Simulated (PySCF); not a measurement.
NMR shielding calculation, with input and output: C$_{8}$H$_{11}$F

- system: C$_{8}$H$_{11}$F
- method: GIAO PBE0/pcSseg-1 NMR shielding, non-relativistic, gas phase (PySCF 2.14.0)

The geometry comes from this level: GFN2-xTB. Figures and captions count atoms from 1; the log counts them from 0 in places.

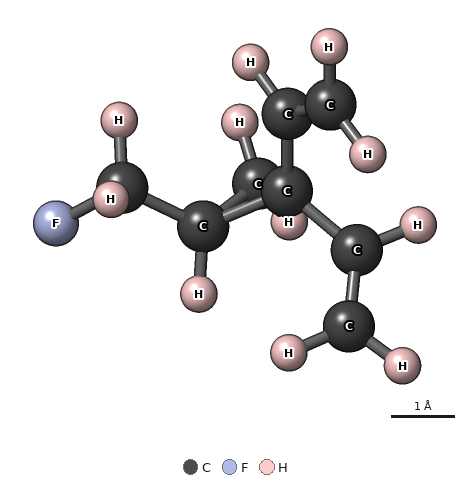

*The structure as given in the input (ball-and-stick view, seen at a tilt).*

Bond lengths as drawn: C–C 1.32 to 1.52 Å, C–F 1.38 Å and C–H 1.08 to 1.10 Å.

## Summary

```tsv
quantity	value
outcome	converged
total energy	−410.709745 hartree
HOMO	−7.14 eV
LUMO	0.15 eV
dipole moment	1.64 D
isotropic shielding, C	37.8 to 160.2 ppm
isotropic shielding, F	418.8 ppm
isotropic shielding, H	25.3 to 31.0 ppm
hardware	1 CPU thread, shared host
wall time	30 s
peak memory	0.96 GiB
```

## The input
```
{"job": {"xc": "PBE0", "basis": "pcSseg-1", "kind": "nmr", "pop": false}, "charge": 0, "multiplicity": 1}
C     -1.858940    -0.301031    -1.661556
C     -1.454785    -0.744107    -0.485766
C     -0.165414    -0.401746     0.176191
C     -0.306845     0.346748     1.446031
C     -1.401170     0.989964     1.818009
C      0.952440    -1.417802     0.084963
C      1.050982    -0.140744    -0.688477
C      2.049242     0.924764    -0.320658
F      3.146093     0.844811    -1.150680
H     -1.268137     0.377444    -2.254226
H     -2.805950    -0.594855    -2.081195
H     -2.084889    -1.407837     0.093888
H      0.560921     0.342604     2.092310
H     -1.454912     1.513896     2.756518
H     -2.281913     1.020124     1.198994
H      0.764590    -2.330689    -0.459507
H      1.589435    -1.544662     0.948075
H      0.904929    -0.209023    -1.759447
H      1.633090     1.930129    -0.456513
H      2.426086     0.812692     0.700009
```

The first line tells a small driver script what to run in PySCF; the rest is the geometry in Å.

Run as:
```bash
OMP_NUM_THREADS=1 python <driver script> task.json out
```

## Output
```
coarse grid: 16600 points
cycle   1  E = -410.5782887060  dE =  1.259e+00  |g| = 5.646e-01  |ddm| = 4.020e+00
cycle   2  E = -410.5607089963  dE =  1.758e-02  |g| = 6.957e-01  |ddm| = 1.034e+00
cycle   3  E = -410.6449430751  dE = -8.423e-02  |g| = 8.496e-02  |ddm| = 5.840e-01
cycle   4  E = -410.6461445112  dE = -1.201e-03  |g| = 3.409e-02  |ddm| = 1.011e-01
cycle   5  E = -410.6463894383  dE = -2.449e-04  |g| = 1.175e-02  |ddm| = 4.382e-02
cycle   6  E = -410.6464207147  dE = -3.128e-05  |g| = 3.502e-03  |ddm| = 1.271e-02
cycle   7  E = -410.6464235228  dE = -2.808e-06  |g| = 6.693e-04  |ddm| = 3.133e-03
final grid: 160360 points
cycle   8  E = -410.7097228022  dE = -7.249e-05  |g| = 9.364e-03  |ddm| = 5.278e-02
cycle   9  E = -410.7097172994  dE =  5.503e-06  |g| = 1.090e-02  |ddm| = 1.949e-02
cycle  10  E = -410.7097448259  dE = -2.753e-05  |g| = 1.776e-03  |ddm| = 1.117e-02
cycle  11  E = -410.7097454239  dE = -5.980e-07  |g| = 3.417e-04  |ddm| = 1.819e-03
cycle  12  E = -410.7097454441  dE = -2.019e-08  |g| = 1.884e-04  |ddm| = 3.872e-04
cycle  13  E = -410.7097454522  dE = -8.130e-09  |g| = 2.824e-05  |ddm| = 1.799e-04
cycle  14  E = -410.7097454524  dE = -1.555e-10  |g| = 1.135e-05  |ddm| = 3.798e-05
```

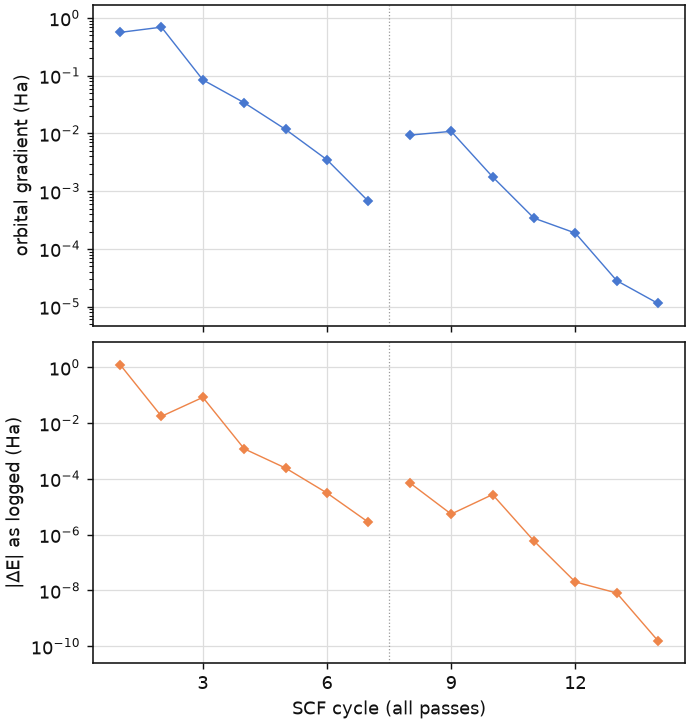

*Convergence of the self-consistent field: orbital gradient and size of the energy change against the SCF cycle. The dotted line marks the change from a coarse to the final integration grid.*

The first 7 cycles use a coarse grid, the final grid takes over at cycle 8, and the field converges after 14 cycles in all.

```
converged SCF energy = -410.7097454524

GIAO shielding tensors (ppm)
atom      isotropic    diamagn.    paramagn.     s11        s22        s33       span
  0 C       62.884     256.179    -193.295    -54.573     77.348    165.876    220.449
  1 C       37.811     252.984    -215.173    -83.529     44.257    152.703    236.232
  2 C      152.649     253.623    -100.974    116.801    143.667    197.479     80.678
  3 C       38.826     252.426    -213.600    -81.236     52.717    144.996    226.232
  4 C       62.853     255.575    -192.722    -52.324     73.055    167.826    220.150
  5 C      160.206     254.654     -94.449    133.281    154.941    192.395     59.113
  6 C      159.645     251.326     -91.680    125.375    160.663    192.898     67.523
  7 C       97.526     242.895    -145.369     60.872     82.758    148.947     88.075
  8 F      418.840     468.316     -49.476    383.230    415.040    458.249     75.019
  9 H       26.215      33.647      -7.432     22.230     24.919     31.495      9.266
 10 H       26.178      29.174      -2.996     23.271     25.204     30.060      6.789
 11 H       25.320      31.715      -6.395     23.550     24.393     28.017      4.467
 12 H       26.148      32.969      -6.820     23.488     24.037     30.920      7.432
 13 H       26.237      29.055      -2.817     23.120     25.345     30.247      7.126
 14 H       26.182      32.564      -6.382     22.640     24.477     31.430      8.790
 15 H       30.631      32.761      -2.130     25.233     28.052     38.609     13.376
 16 H       31.012      33.611      -2.599     25.988     28.293     38.755     12.767
 17 H       29.818      33.659      -3.841     23.970     28.862     36.622     12.651
 18 H       26.576      29.862      -3.286     21.188     28.911     29.630      8.443
 19 H       27.361      30.039      -2.679     21.656     29.906     30.519      8.863
```

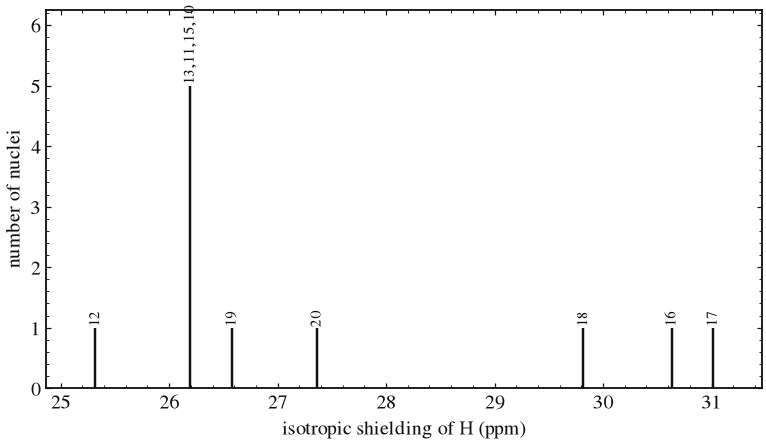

*Isotropic shieldings of the hydrogen nuclei in this fixed geometry, labelled by atom number; shielding grows to the right, so chemical shift grows to the left.*

The least shielded is H12 (25.3 ppm), the most shielded H17 (31.0 ppm).

Hardware used: one thread of AMD EPYC 7B13. The machine was shared with other jobs.
